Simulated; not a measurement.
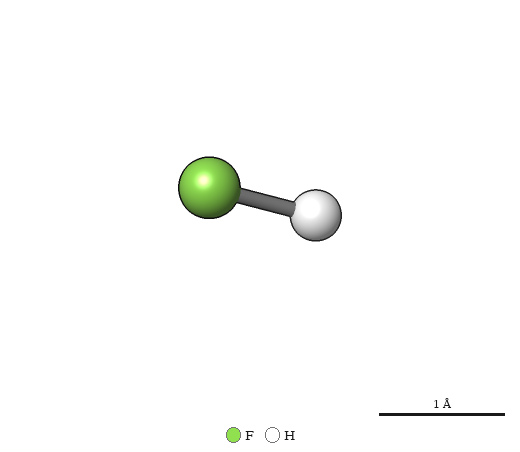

The picture comes from a calculation with the program.

Which formula does it have?

HF, 2 atoms: 1 hydrogen and 1 fluorine.

What is the point group of this geometry?

C∞v.

Time and hardware: the PBE0-D4/def2-TZVP relaxation behind this (2 atoms in its input) took 0.45 s (wall time) on 4 threads of Arm Neoverse V1. The host was shared, so the time is rough. The program was a development build.
